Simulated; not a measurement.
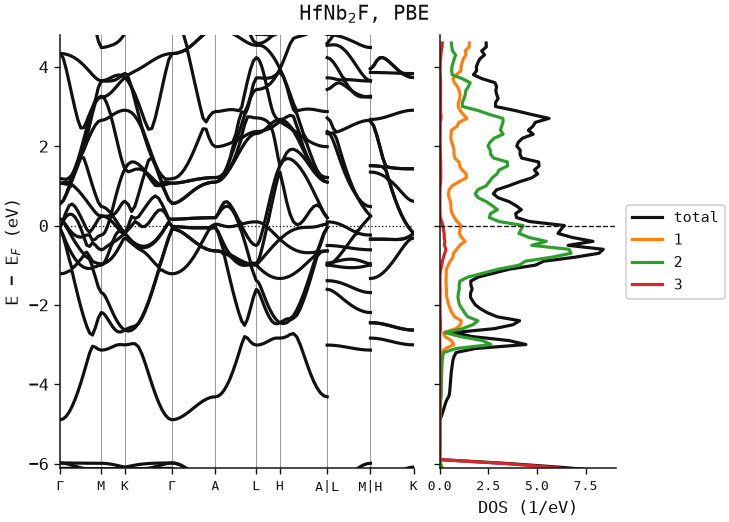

Band structure and density of states. Energies are counted from the Fermi level. The partial curves are projected on Löwdin-orthogonalised atomic shells.

Calculation on HfNb2F, space group P6/mmm (No. 191), 4 atoms in the cell; a = 4.96 Å, b = 4.96 Å, c = 4.06 Å, α = 90.00°, β = 90.00°, γ = 120.00°.

Level of theory: DFT PBE, scalar-relativistic, plane waves, PAW, no spin polarisation, 12×12×12 k mesh, 420 eV cutoff, Gaussian smearing of 0.1 eV.

Assign each number in the legend. The candidates: F 2p, Hf 5d, Nb 4d.

Answer. 1 is Hf 5d; 2 is Nb 4d; 3 is F 2p.

Metal, semiconductor or insulator?

Answer. A metal: bands cross the Fermi level along this path.

The structure is an invented one, so it need not be a known or stable phase. The electron count is odd and the run has no spin polarisation, so a magnetic state may lie lower. Spin-orbit coupling is left out, which matters for Hf.

Timing: the PBE single point behind this (4 atoms in its input) needed 32 s of wall time on one thread of AMD EPYC 9R45 (Zen 5), with a peak memory of 0.8 GiB. The host was shared with other jobs. The program was a development build.
